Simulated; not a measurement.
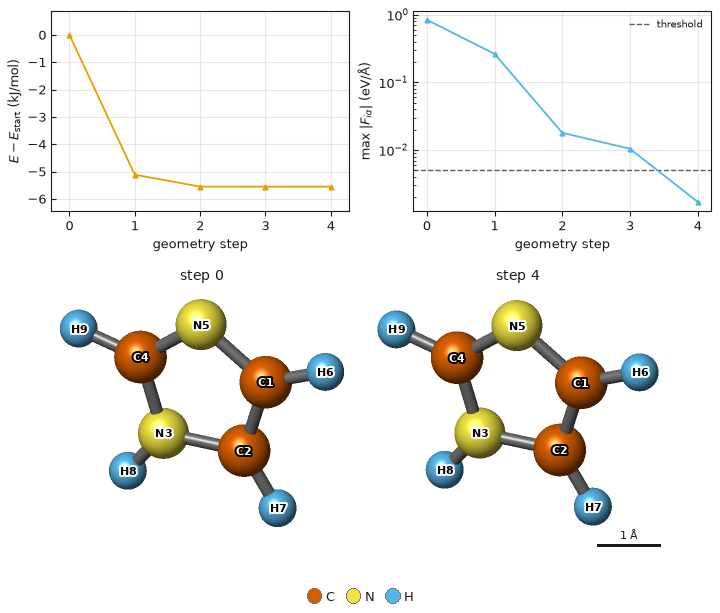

First and last geometry of a relaxation of C3H4N2, with the history of the run. A ball-and-stick model, seen at a tilt.

The start comes from PBE-D4/def2-SVP.

All numbers below come from RKS PBE0-D4/def2-TZVP. Settings: force threshold 0.005 eV/Å; at most 150 steps.

Q: Read the history and describe the run.

A: It converged. The largest move after the best rigid fit is that of H6, 0.031 Å. Largest moves by element: H 0.031 Å, N 0.019 Å, C 0.015 Å. Near-neighbour distances that change, for instance: C1–C2 1.387 → 1.365 Å, C1–H6 1.097 → 1.079 Å, C2–H7 1.095 → 1.077 Å, N3–C4 1.372 → 1.355 Å. After 4 geometry steps the energy has fallen by 5.55 kJ/mol. Largest force component: 0.84 eV/Å at the start, 0.0017 eV/Å at the end. The run took about 40 core-seconds on a shared host.

```tsv
step	E − E(0), kJ/mol	largest force component, eV/Å
0	0.00	0.8413
1	-5.11	0.2636
2	-5.55	0.0180
3	-5.55	0.0104
4	-5.55	0.0017
```

Hardware used: 4 threads of Intel Xeon Platinum 8259CL. The machine was shared, and the program was a development build.
